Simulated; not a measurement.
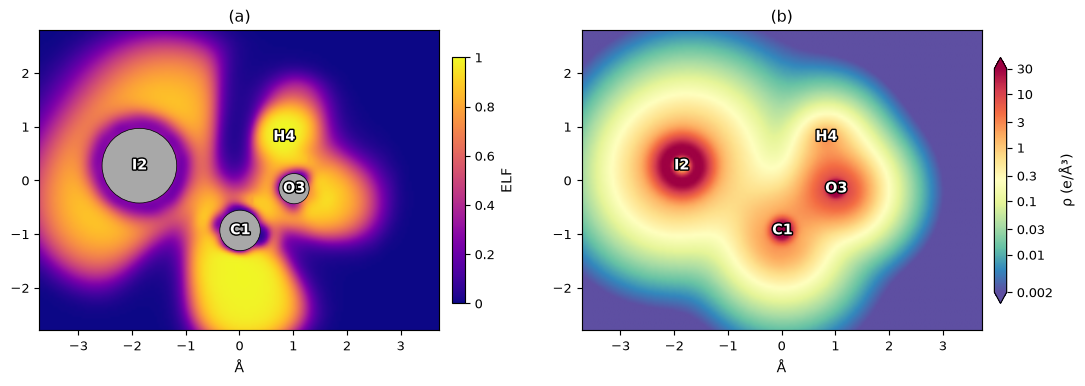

Figure. CHIO (SMILES O[C]I). (a) ELF; (b) electron density on the molecular plane. Grey discs cover the atomic cores in the ELF map.

Geometry: PBE0-D3(BJ)/def2-SVP; core potentials replace the inner electrons of I.

All numbers below come from an electronic-structure code, isolated molecule in a Gaussian basis; Kohn-Sham density functional theory, functional PBE0.

### Describe what can be read from this map.

Atoms in the plane: C, I, O and H.
C–O (1.27 Å): ρ is about 2.9 e/Å³ halfway; the ELF peaks at about 0.90 between the atoms; a short, strongly polar bond.
C–I (2.23 Å): the density is about 0.73 e/Å³ at the midpoint; the ELF peaks at about 0.85 between the atoms; a covalent bond.
O–H (0.98 Å): ρ at the midpoint is about 3.7 e/Å³; the ELF climbs to about 1 towards the hydrogen, as it does in any bond to H (an ordinary covalent bond to hydrogen).
The ELF also peaks beside C1, I2 and O3, away from the bonds: lone-pair regions.

The run behind this (4 atoms in its input) took 3.9 s on one thread of Arm Neoverse V2. Launch command: `dft run input.yaml --threads 1 --pin off --max-ram 2610MiB --events-out events.jsonl --progress --plain --runs-dir runs`. The host was shared with other jobs. The program was a development build.
